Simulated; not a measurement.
# Transmission: BN in line between two Sn chains

The transmission of BN in line between two Sn chains, at zero bias (LDA). The grey steps count the channels that the perfect lead has open at each energy, the most that could pass. The atoms stand where they were built, without relaxation. Spin–orbit coupling is left out. Both spins are treated alike.

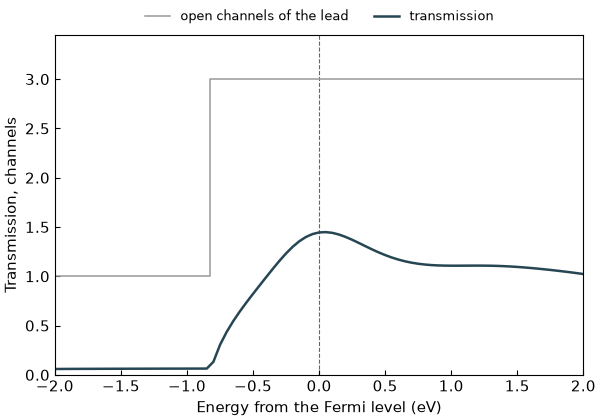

At the Fermi level the lead offers three channels for each spin, of which 1.44 get through. That makes a conductance of 1.44 G₀ (G₀ = 2e²/h). The leads are straight, evenly spaced chains, which a free chain of such atoms needn't be.

Unless a measurement is named, the values are calculated.

Measured cost: 3.3 min on 2 threads of Intel Xeon Platinum 8259CL at 2.50GHz (Skylake/Cascade Lake), shared host (SCF and transmission, LDA, Sn10BN, 12 atoms, k-mesh 1×1×3, cutoff 420 eV).
